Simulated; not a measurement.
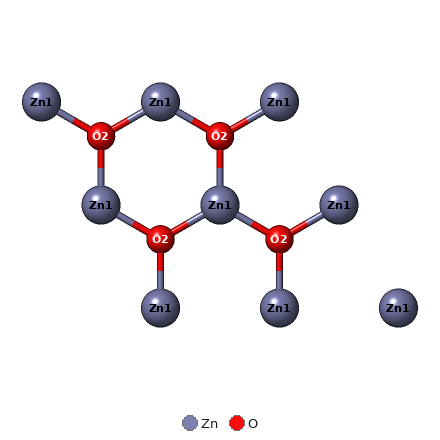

The system is C on a two-dimensional sheet of ZnO of the honeycomb type (2 atoms of substrate and one adsorbate in a 1 × 1 cell); the picture shows it without the atoms that are moved over the map. C is moved over the surface cell; relaxed at each place: the height of the adsorbate's atoms; substrate rigid; the origin of the map has the adsorbate above Zn1. Places are given modulo a cell vector. The map is drawn in real space over the plane of the surface. Grid: 6 × 6 points; 10 points were computed and 26 follow by symmetry. Energies are in eV, from the lowest grid point. Energies and slopes of some neighbouring points disagree (a jump in structure or state, or too coarse a mesh). The magnetic moment jumps between some neighbouring points. With one adsorbate in each 1 × 1 cell, its nearest image is 3.3 Å away, so neighbouring adsorbates interact. Level of theory: DFT PBE+D3(BJ), scalar-relativistic, plane waves, PAW. Settings: cutoff 420 eV, k-mesh 9×9×1, gaussian smearing 0.05 eV, spin-polarised.

Range: position of C3 along the first surface vector from 0.000 to 0.833; position of C3 along the second surface vector from 0.000 to 0.833.

What will the energy surface look like?

Answer. The lowest grid point is at the top site over a surface O atom, (2/6, 4/6) of the cell vectors. The highest grid point, a sixfold hollow (O–O–O–Zn–Zn–Zn), (4/6, 2/6) of the cell vectors, lies 1.22 eV above the lowest. At the lowest point the adsorbate has 1 O at 1.47 Å as nearest neighbours, at the highest 3 Zn at 2.64 Å and 3 O at 2.64 Å. Its relaxed height above the top atom is 1.47 Å at the lowest and 1.84 Å at the highest point.

```tsv
second ↓, first →	0/6	1/6	2/6	3/6	4/6	5/6
5/6	0.97	0.76	0.23	0.23	0.76	0.97
4/6	0.80	0.23	0.00	0.23	0.80	1.02
3/6	0.33	0.23	0.23	0.33	0.98	0.98
2/6	0.80	0.76	0.80	0.98	1.22	0.98
1/6	0.97	0.97	1.02	0.98	0.98	1.02
0/6	0.97	0.97	0.80	0.33	0.80	0.97
```

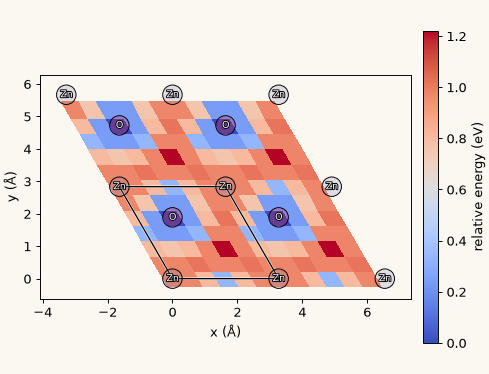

The picture shows one coloured cell a grid point, labelled circles for the atoms of the top layer, the outline of one cell of the 2 × 2 shown.

Each point was launched as `dft run input.yaml --threads 1 --pin off --max-ram 3072MiB --backend cpu --events-out ev --progress --plain --runs-dir out`. The whole map (10 points run) took 16 min on 1 thread of Arm Neoverse V1, on a shared host.

PAW datasets: the set soft_1.
